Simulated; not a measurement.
# linear Bi chain: one bond drawn out, part 2 of 4

Aim: how does the conductance of a linear Bi chain fall as one bond is opened?

DFT PBEsol, plane waves, PAW; relaxation of a chain's period (the session's first sound run).

So far. Step 2 (Relaxation of atoms and period): The cell's length comes to 2.820 Å with no moment.

## Step 3: The wire at its relaxed period

This step: DFT PBEsol, plane waves, PAW; channels and complex bands of a perfect chain.

At the relaxed period the Bloch states of the perfect chain are found at each energy: those that move forward count the open channels, and those that decay describe how a disturbance dies away inside the wire itself. An energy step of 0.035 eV is under the 0.039 eV that the program asks for its thermal average at 300 K.

The input, input.yaml:

```yaml
crystal:
  lattice:
    - [7.5, 0.0, 0.0]
    - [0.0, 7.5, 0.0]
    - [0.0, 0.0, 2.8196518413]
  atoms:
    - { symbol: Bi, position: [0.5, 0.5, 0.0] }
kpoints:
  mp_grid: { grid: [1, 1, 29] }
scf:
  occupations: { method: fermi_dirac, width: 0.05 }
hamiltonian:
  xc: pbesol
output:
  transmission:
    e_range: [-2, 2]
    de: 0.035
    kmesh: [1, 1]
    reduced_basis: true
    leads: [[0, 0]]
```

Command:

```
dft run input.yaml --threads 4 --pin off --max-ram 8192MiB --backend cpu --events-out ev --progress --plain --runs-dir out
```

Numbers of over 12 decimals in the logs are rounded to 6 here.

The program printed:

```text
[...]
Crystal: 1 atoms, lattice volume = 158.605 Å³
Basis set: ecut = 420 eV, 3129 PW (Γ)
Bands: 12, of which v1, the nominal top of the filled ones, is band 8 counted from 1 (7 counted from 0)
Symmetry: 16 space group operations
[...]
k-points: 15 of 29
[...]
SCF iter   1: F=—  HF=-12240.641238 eV  |F-HF|=—  |Δ(HF+E_count)|=         —  Δρ=2.03e-3  dr2=1.07e-2  ethr=1.77e-3  ⟨swp⟩=6.1  Hψ=1248  notcnv=0
[...]
SCF iter   6: F=-12240.639241 eV  HF=-12240.639241 eV  |F-HF|=6.66e-9  |Δ(HF+E_count)|=   2.62e-7  Δρ=2.40e-6  dr2=2.64e-8  ethr=6.67e-10  ⟨swp⟩=6.0  Hψ=754  notcnv=0
SCF 1 converged in 6 iterations: F = -12240.639241 eV  dr2 = 2.64e-8
[...]
transmission: 4 of 24 steps passed
transmission: 8 of 24 steps passed
[...]
transmission: 24 of 24 steps passed
SCF converged after 6 iterations
Free energy (F): -12240.639241 eV
[...]
Internal energy: -12240.625358 eV  (E = F + TS)
E sigma→0 (E₀):  -12240.632299 eV
Entropy (-TS):   -0.013883 eV (-13.883 meV/atom)
Fermi energy:    -1.463788 eV
[...]
--- Band table (eV; the first three rows and the last of 15) ---
  k-point 0: bands = [... 4 lower, -23.7781, -13.3313, -3.0763, -3.0763, 1.5848, 3.1125, 4.4236, 5.0046]
  k-point 1: bands = [... 4 lower, -23.7825, -13.3090, -3.0496, -3.0496, 1.6065, 3.1343, 4.4445, 5.0276]
  k-point 2: bands = [... 4 lower, -23.7953, -13.2418, -2.9701, -2.9701, 1.6716, 3.1995, 4.5071, 5.0965]
  k-point 14: bands = [... 4 lower, -23.5717, -9.4246, -5.3181, 0.4760, 0.4760, 5.0070, 5.0070, 5.9023]
--- Transmission ---
  basis      : 497 plane waves across, 4 finite elements along
  points     : 1, standing for a mesh of 1 x 1
  filling    : by the input's occupations and mesh, since the crystals that have channels conduct as metals do. If one of these is a semiconductor, that mesh has misplaced its level
  energies   : 115 from -2.000000 to 1.990000 eV about the Fermi level, 0.035000 eV apart; the leads are filled to 0.000000 eV, and channels, transmission and decay are at -0.005000 eV
  crystal 0  : Bi1, at the sites [0, 0], period 2.8197 Å: whole cells are its period
    offset         : up to 0.0000 Å between an atom of the period and one for which it stands
    filled         : 14.4 meV under the level at which it is neutral
    channels       : 3.000000e0 a spin
    conductance    : 4.1323e14 S/m² at 300 K; may be off by some 0.0 % by where its bands' edges are placed, 0.0 % from the distance to neutral
```

Run time: 6.6 s. Hardware: 4 threads of Arm Neoverse V2, shared host; peak memory 0.41 GiB.

This step gave:

```
energy at zero smearing                                  : -12240.6323 eV
channels at the energy nearest the Fermi level, one spin : 3
conductance of the lead as this run defines it           : 3.000 G₀
band gap                                                 : 0 eV
```

The open channels of the lead, one spin by energy, zero at the Fermi level:

| energy (eV) | open channels of the lead, one spin |
| --- | --- |
| -2.000 | 1 |
| -1.510 | 3 |
| -0.985 | 3 |
| -0.495 | 3 |
| -0.005 | 3 |
| 0.485 | 3 |
| 1.010 | 3 |
| 1.500 | 3 |

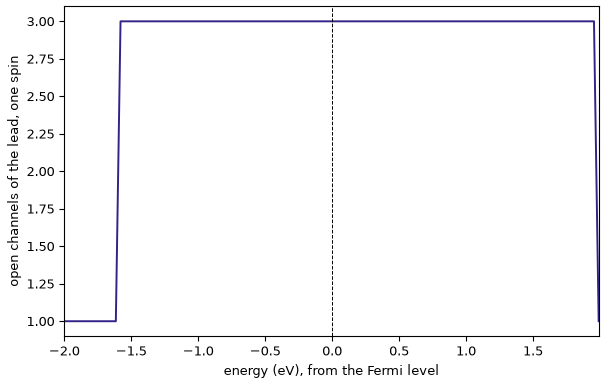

Open channels of the lead, one spin, plotted against energy.

The slowest values at each energy, most degenerate partners merged, listed up to 1.5 1/Å. Table of Im kz of the slowest decaying states by energy, zero at the Fermi level:

| energy (eV) | decay 1 (Å⁻¹) | decay 2 (Å⁻¹) | decay 3 (Å⁻¹) | decay 4 (Å⁻¹) |
| --- | --- | --- | --- | --- |
| -2.000 | 0.291 | 1.17 | 1.34 | 1.41 |
| -1.510 | 1.11 | 1.28 | 1.37 | 1.44 |
| -0.985 | 1.05 | 1.23 | 1.33 | 1.39 |
| -0.495 | 0.982 | 1.17 | 1.29 | 1.34 |
| -0.005 | 0.911 | 1.11 | 1.24 | 1.29 |
| 0.485 | 0.835 | 1.05 | 1.20 | 1.23 |
| 1.010 | 0.744 | 0.984 | 1.15 | 1.17 |
| 1.500 | 0.649 | 0.914 | 1.10 | 1.11 |

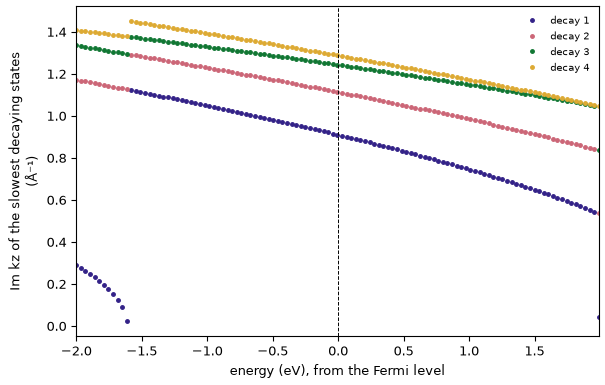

Im kz of the slowest decaying states, plotted against energy.

By hand: the program gives 4.1323 × 10^14 S/m² over the cell's cross-section of 56.25 Å² = 5.625 × 10^-19 m², so one cell conducts 2.324 × 10^-4 S. Divided by G0 = 2e²/h = 7.748 × 10^-5 S this is 3.00 G0, a resistance of 4.30 kΩ.

At the computed energy nearest the Fermi level there are 3 channels a spin, and the thermal average gives 3.00 G₀.

## Step 4: Transmission between the leads, stretch of the bond -0.2 Å

This step: DFT PBEsol, plane waves, PAW; transmission of a junction in a chain.

System of this step: linear Bi chain. The cell holds 12 atoms: 12 Bi. Its edges and angles: a = 7.500 Å, b = 7.500 Å, c = 33.636 Å, α = 90.0°, β = 90.0°, γ = 90.0°. Vacuum lies along a and b. The structure's axis is c.

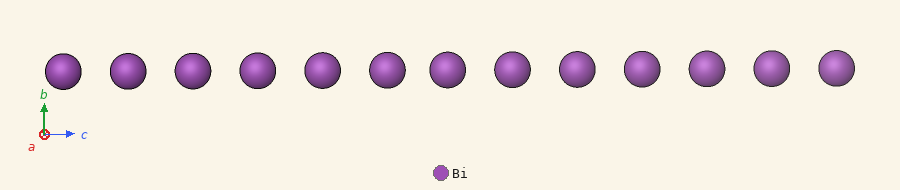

The cell of this step (bismuth purple). Some periodic images of atoms are drawn too.

The cell is now read as a scatterer between two semi-infinite leads, named by two sites one period apart. The scattering states in its self-consistent potential are matched to the leads' states at each energy. One point across is taken, as for a wire in vacuum.

The input, input.yaml:

```yaml
crystal:
  lattice:
    - [7.5, 0.0, 0.0]
    - [0.0, 7.5, 0.0]
    - [0.0, 0.0, 33.6358220959]
  atoms:
    - { symbol: Bi, position: [0.5, 0.5, 0.0] }
    - { symbol: Bi, position: [0.5, 0.5, 0.083828837] }
    - { symbol: Bi, position: [0.5, 0.5, 0.167657674] }
    - { symbol: Bi, position: [0.5, 0.5, 0.25148651] }
    - { symbol: Bi, position: [0.5, 0.5, 0.335315347] }
    - { symbol: Bi, position: [0.5, 0.5, 0.419144184] }
    - { symbol: Bi, position: [0.5, 0.5, 0.497026979] }
    - { symbol: Bi, position: [0.5, 0.5, 0.580855816] }
    - { symbol: Bi, position: [0.5, 0.5, 0.664684653] }
    - { symbol: Bi, position: [0.5, 0.5, 0.74851349] }
    - { symbol: Bi, position: [0.5, 0.5, 0.832342326] }
    - { symbol: Bi, position: [0.5, 0.5, 0.916171163] }
kpoints:
  mp_grid: { grid: [1, 1, 4] }
scf:
  occupations: { method: fermi_dirac, width: 0.05 }
hamiltonian:
  xc: pbesol
output:
  transmission:
    e_range: [-2, 2]
    de: 0.035
    kmesh: [1, 1]
    reduced_basis: true
    leads: [[11, 0]]
  dos: { projected: true, e_range: [-4, 3] }
  write_potential: true
  write_density: true
  volumetric_format: npy
```

The program printed:

```text
[...]
Crystal: 12 atoms, lattice volume = 1892.015 Å³
Basis set: ecut = 420 eV, 37049 PW (Γ)
Bands: 108, of which v1, the nominal top of the filled ones, is band 90 counted from 1 (89 counted from 0)
Symmetry: 16 space group operations
[...]
k-points: 3 of 4
[...]
SCF iter   1: F=—  HF=-146887.596168 eV  |F-HF|=—  |Δ(HF+E_count)|=         —  Δρ=1.79e-3  dr2=1.06e-1  ethr=1.77e-3  ⟨swp⟩=7.0  Hψ=1209  notcnv=0  defer=3
[...]
SCF iter   7: F=-146887.583176 eV  HF=-146887.583176 eV  |F-HF|=3.12e-8  |Δ(HF+E_count)|=   1.33e-7  Δρ=1.16e-6  dr2=5.55e-8  ethr=5.56e-11  ⟨swp⟩=13.3  Hψ=1049  notcnv=0
SCF 1 converged in 7 iterations: F = -146887.583176 eV  dr2 = 5.55e-8
[...]
transmission: 42 of 252 steps passed
transmission: 84 of 252 steps passed
[...]
transmission: 252 of 252 steps passed
WARN: The output density's exchange-correlation potential varies sharply where the density is thin. Do not read a vacuum level from v_tot or v_xc, or from such a field of the output density. On a cell that repeats whose density bears no net charge and no dipole along the vacuum's axis use v_es (v_loc + v_h of the components); under efield.dipole_correction with no amplitude use v_es + v_field, which holds any externa [...]
SCF converged after 7 iterations
Free energy (F): -146887.583176 eV
[...]
Internal energy: -146887.482435 eV  (E = F + TS)
E sigma→0 (E₀):  -146887.532805 eV
Entropy (-TS):   -0.100741 eV (-8.395 meV/atom)
Fermi energy:    -1.417808 eV
[...]
--- Band table (eV) ---
  k-point 0: bands = [... 86 lower, -2.0193, -1.7656, -1.7656, -1.7082, -1.7082, -0.8549, -0.8549, -0.7941, ... 14 higher]
  k-point 1: bands = [... 86 lower, -1.9389, -1.9389, -1.5220, -1.5220, -1.4267, -1.0643, -1.0643, -0.5829, ... 14 higher]
  k-point 2: bands = [... 86 lower, -2.0938, -2.0938, -1.3213, -1.3213, -1.2734, -1.2734, -0.8155, -0.7060, ... 14 higher]
--- Transmission ---
  basis      : 497 plane waves across, 42 finite elements along
  points     : 1, standing for a mesh of 1 x 1
[...]
crystal 0  : Bi1, at the sites [11, 0], period 2.8197 Å, over 33.84 Å; its Hamiltonian steps by up to 12.0 meV
[...]
filled         : 6.1 meV under the level at which it is neutral
    channels       : 3.000000e0 a spin
[...]
junction   : crystal 0 to crystal 0, -0.70 to 30.12 Å
    transmission   : 2.929372e0 a spin
    error estimate : 5.577300e-4 a spin from the reduction of the transverse basis, at the most 2.799567e-3 at -1.475000 eV
    conductance    : 4.0347e14 S/m² at 300 K (4.0347e14 on every other energy)
    error estimate : 0.0 % from the energy spacing and 0.0 % from band edges of the leads and from resonances (wavevectors taken as independent; lower de), 0.0 % from the reduction of the transverse basis, 0.0 % from the steps of its leads' Hamiltonians or their offsets (lay more layers), 0.0 % from the distance to neutral
    resistance     : 5.8592e-5 Ω µm² beyond half of each lead's own
```

It took 33 s on 4 threads; peak memory 3.1 GiB.

Numbers from this step:

```yaml
energy_at_zero_smearing: -146887.5328 eV
transmission_at_the_energy_nearest_the_fermi_level_one_spin: 2.929
step_of_the_lead_s_hamiltonian: 12 meV
conductance_of_the_junction: 2.929 G₀
```

The transmission, one spin by energy, zero at the Fermi level:

| energy (eV) | transmission, one spin |
| --- | --- |
| -2.000 | 0.980 |
| -1.790 | 0.981 |
| -1.615 | 1.14 |
| -1.405 | 2.44 |
| -1.195 | 2.69 |
| -0.985 | 2.77 |
| -0.810 | 2.79 |
| -0.600 | 2.83 |
| -0.390 | 2.88 |
| -0.215 | 2.91 |
| -0.005 | 2.93 |
| 0.100 | 2.93 |
| 0.205 | 2.93 |
| 0.415 | 2.92 |
| 0.590 | 2.91 |
| 0.800 | 2.90 |
| 1.010 | 2.90 |
| 1.185 | 2.89 |
| 1.395 | 2.87 |
| 1.605 | 2.83 |
| 1.815 | 2.67 |

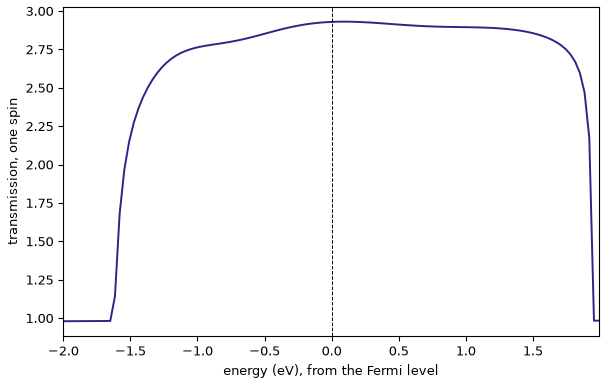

Transmission, one spin against energy.

Table of open channels of the lead, one spin by energy, zero at the Fermi level:

| energy (eV) | open channels of the lead, one spin |
| --- | --- |
| -2.000 | 1 |
| -1.790 | 1 |
| -1.615 | 3 |
| -1.405 | 3 |
| -1.195 | 3 |
| -0.985 | 3 |
| -0.810 | 3 |
| -0.600 | 3 |
| -0.390 | 3 |
| -0.215 | 3 |
| -0.005 | 3 |
| 0.205 | 3 |
| 0.415 | 3 |
| 0.590 | 3 |
| 0.800 | 3 |
| 1.010 | 3 |
| 1.185 | 3 |
| 1.395 | 3 |
| 1.605 | 3 |
| 1.815 | 3 |

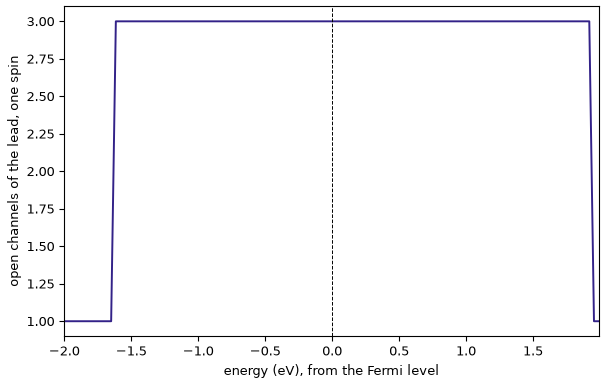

Open channels of the lead, one spin against energy.

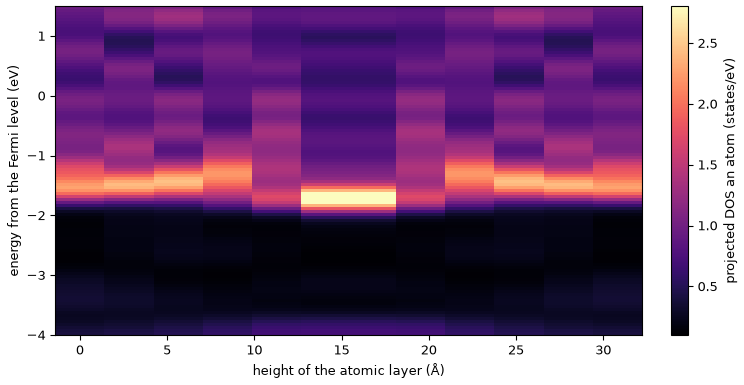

Projected DOS an atom over height of the atomic layer and energy from the Fermi level. Layers: Bi Bi Bi Bi Bi Bi Bi Bi Bi Bi Bi Bi (hydrogen named only where alone); broadened by a Gaussian of 0.15 eV, since few k-points sample the long cell.

By hand: the program gives 4.0347 × 10^14 S/m² over the cell's cross-section of 56.25 Å² = 5.625 × 10^-19 m², so one cell conducts 2.270 × 10^-4 S. Divided by G0 = 2e²/h = 7.748 × 10^-5 S this is 2.93 G0, a resistance of 4.41 kΩ.

The conductance is 2.93 G₀, with 3 channels a spin open in the lead. The lead's Hamiltonian steps by 12.0 meV, which the program lets pass, though it counts in the error estimate.

## Step 5: Transmission, stretch of the bond 0.3 Å

The bond is now opened by 0.3 Å, the other bonds kept.

The cell differs from the one that the last finished run ended in (c 33.636 → 34.136 Å).

input.yaml, the sections that differ from step 4:

```yaml
crystal:
  lattice:
    - [7.5, 0.0, 0.0]
    - [0.0, 7.5, 0.0]
    - [0.0, 0.0, 34.1358220959]
  atoms:
    - { symbol: Bi, position: [0.5, 0.5, 0.0] }
    - { symbol: Bi, position: [0.5, 0.5, 0.082600965] }
    - { symbol: Bi, position: [0.5, 0.5, 0.16520193] }
    - { symbol: Bi, position: [0.5, 0.5, 0.247802895] }
    - { symbol: Bi, position: [0.5, 0.5, 0.330403859] }
    - { symbol: Bi, position: [0.5, 0.5, 0.413004824] }
    - { symbol: Bi, position: [0.5, 0.5, 0.504394211] }
    - { symbol: Bi, position: [0.5, 0.5, 0.586995176] }
    - { symbol: Bi, position: [0.5, 0.5, 0.669596141] }
    - { symbol: Bi, position: [0.5, 0.5, 0.752197105] }
    - { symbol: Bi, position: [0.5, 0.5, 0.83479807] }
    - { symbol: Bi, position: [0.5, 0.5, 0.917399035] }
# kpoints, scf, hamiltonian, output: as in step 4
```

The program printed:

```text
[...]
Crystal: 12 atoms, lattice volume = 1920.140 Å³
Basis set: ecut = 420 eV, 37563 PW (Γ)
Bands: 108, of which v1, the nominal top of the filled ones, is band 90 counted from 1 (89 counted from 0)
Symmetry: 16 space group operations
[...]
k-points: 3 of 4
[...]
SCF iter   1: F=—  HF=-146887.646840 eV  |F-HF|=—  |Δ(HF+E_count)|=         —  Δρ=1.51e-3  dr2=1.19e-1  ethr=1.77e-3  ⟨swp⟩=7.0  Hψ=1207  notcnv=0  defer=1
[...]
SCF iter   7: F=-146887.641779 eV  HF=-146887.641779 eV  |F-HF|=1.58e-8  |Δ(HF+E_count)|=   1.18e-7  Δρ=1.25e-6  dr2=4.31e-8  ethr=5.56e-11  ⟨swp⟩=10.3  Hψ=1417  notcnv=0
SCF 1 converged in 7 iterations: F = -146887.641779 eV  dr2 = 4.31e-8
[...]
transmission: 43 of 258 steps passed
transmission: 86 of 258 steps passed
[...]
transmission: 258 of 258 steps passed
[...]
SCF converged after 7 iterations
Free energy (F): -146887.641779 eV
[...]
Internal energy: -146887.542995 eV  (E = F + TS)
E sigma→0 (E₀):  -146887.592387 eV
Entropy (-TS):   -0.098784 eV (-8.232 meV/atom)
Fermi energy:    -1.491790 eV
[...]
--- Band table (eV) ---
  k-point 0: bands = [... 86 lower, -2.1179, -1.8014, -1.8014, -1.7119, -1.7119, -0.9349, -0.9349, -0.8394, ... 14 higher]
  k-point 1: bands = [... 86 lower, -1.9493, -1.9493, -1.5861, -1.5511, -1.5511, -1.1159, -1.1159, -0.6573, ... 14 higher]
  k-point 2: bands = [... 86 lower, -2.0811, -2.0811, -1.3775, -1.3775, -1.2974, -1.2974, -1.0329, -0.8671, ... 14 higher]
--- Transmission ---
  basis      : 497 plane waves across, 43 finite elements along
  points     : 1, standing for a mesh of 1 x 1
[...]
filled         : 23.9 meV under the level at which it is neutral
    channels       : 3.000000e0 a spin
[...]
junction   : crystal 0 to crystal 0, -0.70 to 30.62 Å
    transmission   : 2.789169e0 a spin
[...]
conductance    : 3.8413e14 S/m² at 300 K (3.8413e14 on every other energy)
[...]
resistance     : 1.8337e-4 Ω µm² beyond half of each lead's own
```

It took 35 s on 4 threads; peak memory 3.2 GiB; 2.1 min of CPU time.

This step gave:

| Item | Value |
| --- | --- |
| energy at zero smearing | -146887.5924 eV |
| transmission at the energy nearest the Fermi level, one spin | 2.789 |
| step of the lead's Hamiltonian | 13.1 meV |
| conductance of the junction | 2.789 G₀ |

Transmission, one spin against energy, zero at the Fermi level:

| energy (eV) | transmission, one spin |
| --- | --- |
| -2.0000 | 0.939 |
| -1.7550 | 0.943 |
| -1.5100 | 1.51 |
| -1.2650 | 2.15 |
| -0.9850 | 2.46 |
| -0.7400 | 2.54 |
| -0.4950 | 2.62 |
| -0.2500 | 2.73 |
| -0.0050 | 2.79 |
| 0.1350 | 2.80 |
| 0.2400 | 2.79 |
| 0.4850 | 2.77 |
| 0.7650 | 2.74 |
| 1.0100 | 2.74 |
| 1.2550 | 2.72 |
| 1.5000 | 2.65 |
| 1.7450 | 2.47 |

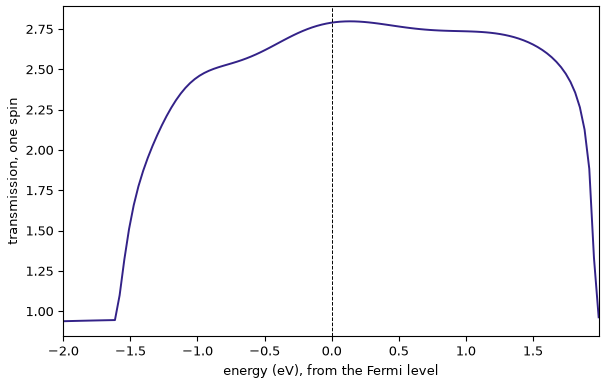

Transmission, one spin against energy.

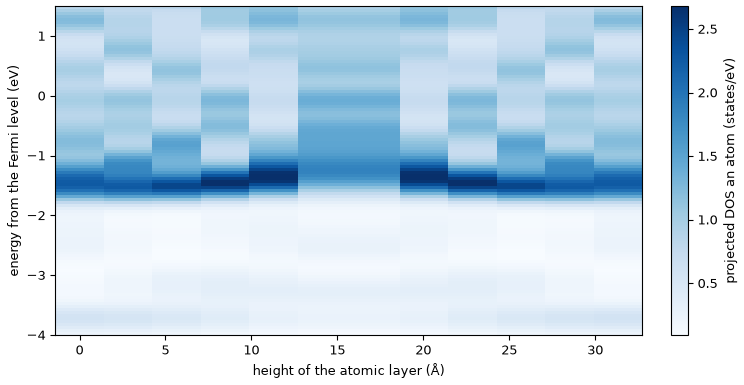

Projected DOS an atom over height of the atomic layer and energy from the Fermi level. Layers: Bi Bi Bi Bi Bi Bi Bi Bi Bi Bi Bi Bi (hydrogen named only where alone); broadened by a Gaussian of 0.15 eV, since few k-points sample the long cell.

The conductance is 2.79 G₀, with 3 channels a spin open in the lead. The conductance is 0.95 times that of the last run that gave one. The lead's Hamiltonian steps by 13.1 meV, which the program lets pass, though it counts in the error estimate.

(Part 2 of 4 ends here.)

[Logs are printed without paths, hosts, clocks, repeated set-up lines and the standing remarks that a program may print on its own settings, such as how far it seeks lower states.]

[Hosts, paths, dates, database ids (printed as entryN), source tags and the programs' standing remarks are cut or masked in the printed files.]
